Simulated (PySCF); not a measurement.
# C$_{4}$H$_{4}$, SMILES `C=C1C=C1`: electronic structure

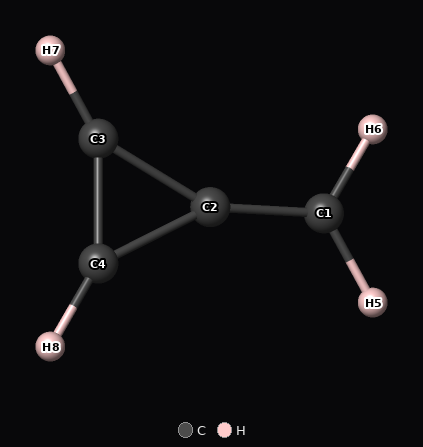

The molecule, with its atoms numbered as below. No frequency check shows the geometry to be a minimum.

Cartesian coordinates (Å):

```
C1      -1.5796    0.0002    0.0000
C2      -0.2704   -0.0005    0.0000
C3       1.0197   -0.6618    0.0000
C4       1.0198    0.6620    0.0000
H5      -2.1417    0.9183    0.0000
H6      -2.1418   -0.9177    0.0000
H7       1.5730   -1.5700    0.0000
H8       1.5731    1.5702    0.0000
```

### 1. Localised orbitals

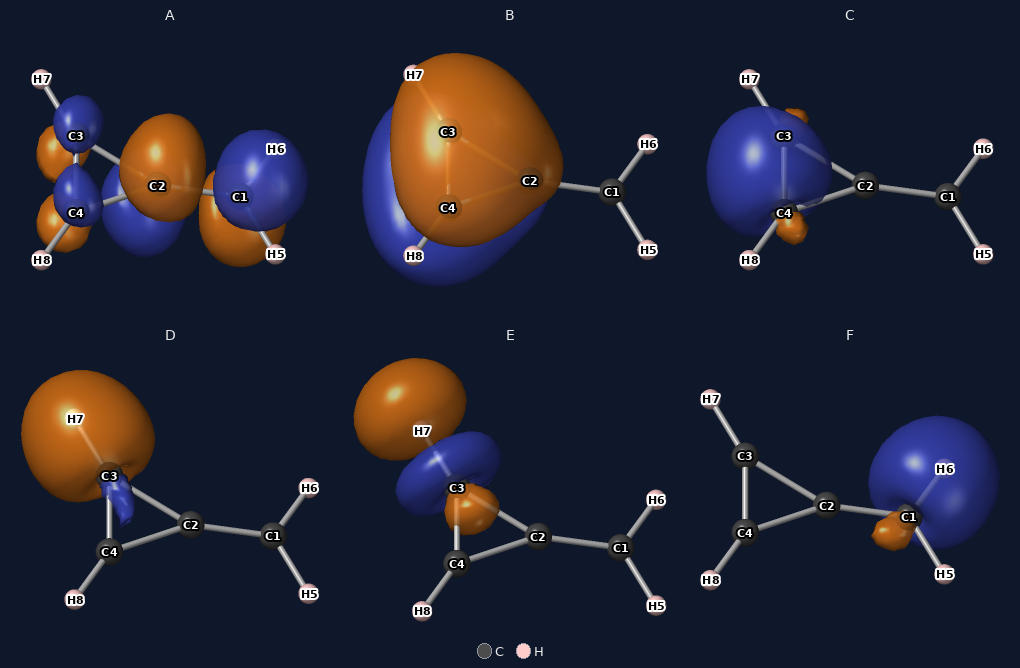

Intrinsic bond orbitals (IBO), occupied and valence-virtual; each surface holds about 85 % of the orbital's density. Energies are diagonal elements of the Fock matrix.

Method: HF/def2-TZVP; geometry: GFN2-xTB; program: PySCF.

Q: What does each orbital represent in a Lewis picture?

A: By panel:
- A: π* orbital C2–C1 (C2 54 %, C1 37 %, C3 5 %; 8.5 eV)
- B: delocalised π orbital mainly over C3, C4 and C2 (C3 45 %, C4 44 %, C2 10 %; −12.5 eV)
- C: σ bond C4–C3 (C4 49 %, C3 49 %; −23.0 eV)
- D: σ bond C3–H7 (C3 60 %, H7 39 %; −20.5 eV)
- E: σ* orbital H7–C3 (H7 59 %, C3 40 %; 16.5 eV)
- F: σ bond C1–H6 (C1 57 %, H6 43 %; −17.6 eV)

Q: How do all the valence pairs divide up?

A: 10 pairs: 8 σ bonds, 1 delocalised π orbital and 1 two-centre π bond.

### 2. Magnetic shielding

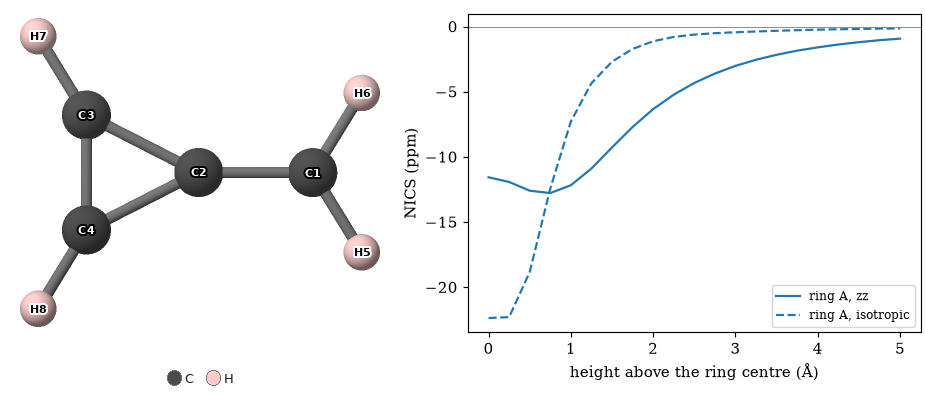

GIAO NICS scans along the ring normals; ring A: 3-membered ring C2/C3/C4.

Method: B3LYP/def2-SVPD; geometry: GFN2-xTB; program: PySCF.

Q: What does each scan say about the ring current?

A: Ring A is shielded above its centre; in a three-membered ring σ bonds weigh heavily, so the values alone don't measure π aromaticity: NICSzz reaches −12.8 ppm at 0.75 Å; NICS(0) = −22.4, NICS(1) = −7.3, NICS(1)zz = −12.2 ppm.

Q: What absolute proton shieldings does the same calculation give?

A: From 23.8 ppm (H7 and H8) to 28.3 ppm (H5 and H6).

### 3. The π system

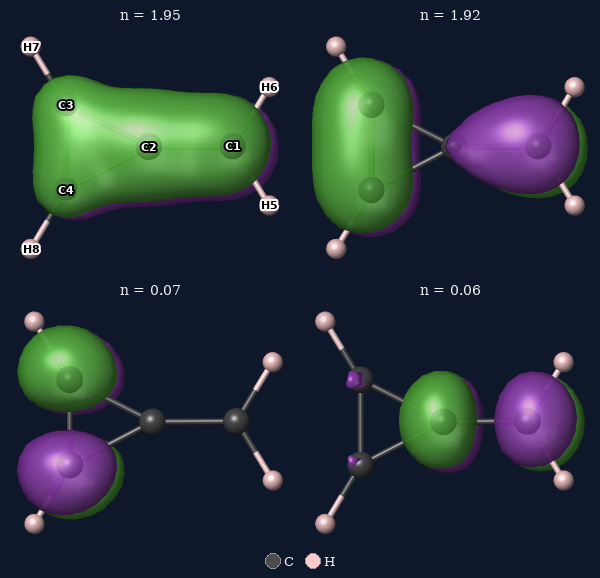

Natural orbitals of the π active space, CASSCF(4,4), singlet state, in order of falling occupation.

Computed with PySCF, aug-cc-pVDZ basis, geometry: GFN2-xTB.

Q: How multiconfigurational is the state?

A: The leading determinant weighs 0.94; the effective number of unpaired electrons, Σ n²(2−n)², is 0.07; the most occupied of the weakly occupied orbitals holds 0.07 e, as in an ordinary closed-shell π system. The active space lowers the energy by 1.23 eV against Hartree–Fock.

Q: Where does the lowest triplet lie relative to the singlet, at this geometry and within this active space?

A: 3.63 eV above it by strongly contracted NEVPT2 (+3.58 eV by CASSCF); a small basis tends to put such gaps a few tenths of an eV too high. This is a vertical energy for π states alone; a state that uses lone pairs or σ orbitals may lie lower.

The PySCF runs shown took 2.2 s, 20 s and 33 s on 1 thread of AMD EPYC 7R43 64-Core Processor (Zen 3), with other jobs on the host.
